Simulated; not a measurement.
## Electronic structure of O2Zn2 in real space

```xyz
4

Zn    0.0223    0.9140   -1.2382
Zn   -1.3452   -0.7440   -0.0761
O     1.0461    0.3814    0.3303
O     0.2768   -0.5514    0.9840
```

Geometry: PBE0-D4/def2-SVP.

The calculation used an electronic-structure code, RKS PBE0-D4/def2-TZVP.

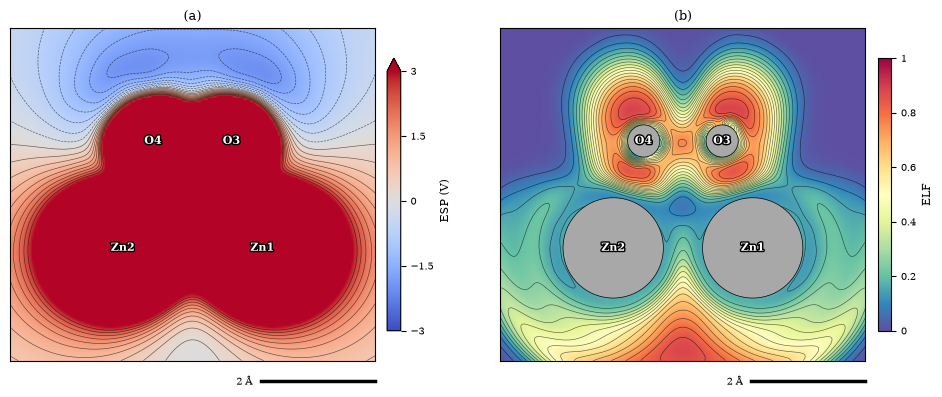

Figure 1. (a) molecular electrostatic potential; (b) ELF on the molecular plane. Grey discs cover the atomic cores in the ELF map.

What does the map show?

- The section cuts through Zn and O sites.
- O–O (1.37 Å): the ELF peaks at about 0.75 between the atoms; a covalent bond.
- Zn–O (1.95 Å): the ELF peaks at about 0.85 in the valence shell of O, 0.6 Å from its nucleus, and is about 0.20 at the midpoint.
- The ELF also peaks beside O4 and O3, away from the bonds: lone-pair regions.
- In this plane, outside the dense part of the molecule, the potential is most negative (−2.0 V) near O3 and O4.

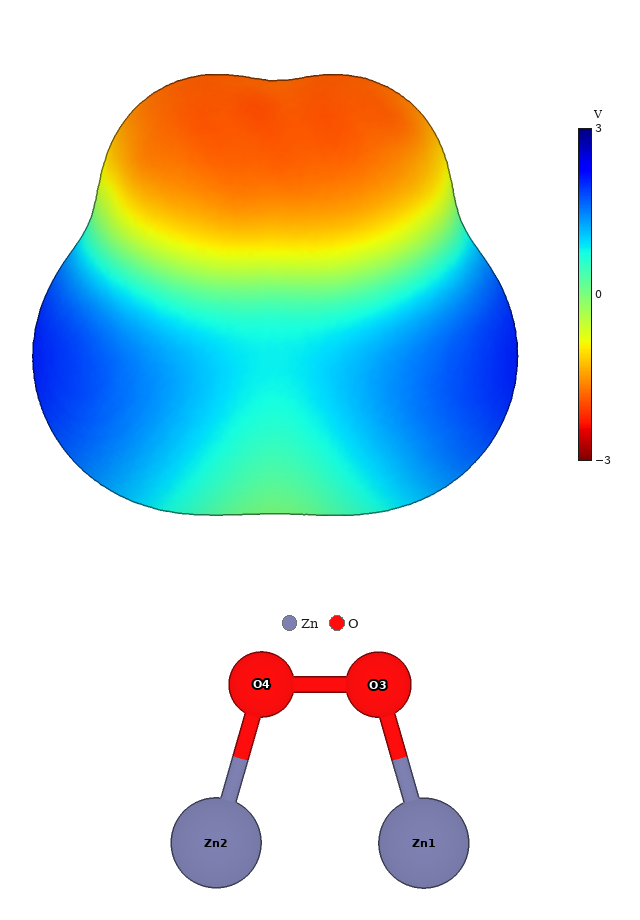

Figure 2. The molecular electrostatic potential painted on the density surface at 0.002 e/bohr³, seen across its widest extent; the colour scale runs from red (negative) to blue (positive). The bare structure is drawn below in the same view.

Where is the surface potential most negative and most positive?

The most negative region (about −2.0 V, or −46 kcal/mol for a unit charge) lies over O3 and O4, the most positive (about +2.1 V, or +48 kcal/mol for a unit charge) over Zn1 and Zn2.

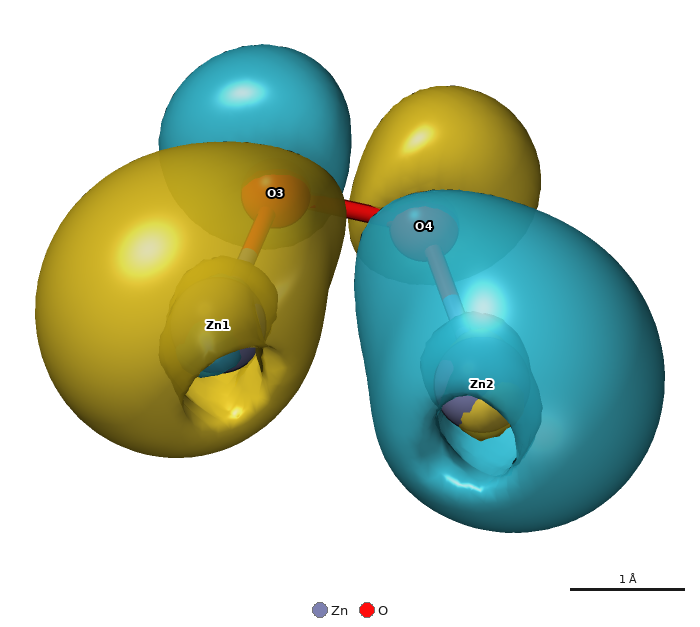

Figure 3. The HOMO−1 at ±0.08 Å⁻³ᐟ² (yellow and cyan are the two phases), seen at an oblique angle.

Describe this orbital and give its energy.

Its weight (Hirshfeld) is mainly on O4 (about 30 %), O3 (about 30 %), Zn2 (about 20 %) and Zn1 (about 20 %); it is symmetric in the molecular plane (an in-plane orbital: σ, lone-pair or in-plane π type). Its energy is −6.86 eV.

Cost: the PBE0-D4/def2-TZVP single point behind this (4 atoms in its input) took 4.4 s (wall time) on 2 threads of Arm Neoverse V1. Command: `dft run in.yaml --threads 2 --pin off --events-out ev --progress --plain --max-ram 4352MiB`. The host was shared, and the program was a development build.
